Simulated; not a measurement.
# Ionisation energy of two layers of 1T-MnBr₂

Two layers of 1T-MnBr₂ between vacuum on both sides (r²SCAN-D4, 18 × 18 k-points in the plane). The curve is the electrostatic potential energy of an electron, averaged over planes parallel to the surface; zero is the valence edge.

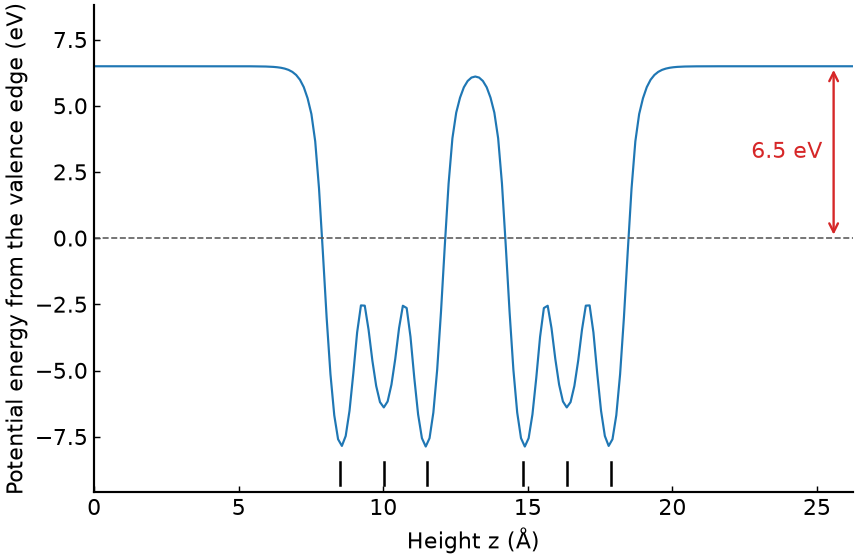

Away from the layers the potential is flat, and its height above the valence edge is the ionisation energy: 6.5 eV on both faces. The ticks at the foot mark the six atomic layers, 9.4 Å from the first to the last. Near the atoms the curve depends on how their cores are smoothed; only its flat parts count here. The sheet is a model: the run doesn't tell whether it can be made.

Values given without a source come from calculations.

Measured cost: 2 min on 4 threads of Arm Neoverse V2, shared host (SCF and DOS, r2SCAN-D4, spin-polarised, MnBr2, 6 atoms, k-mesh 18×18×1, cutoff 500 eV).
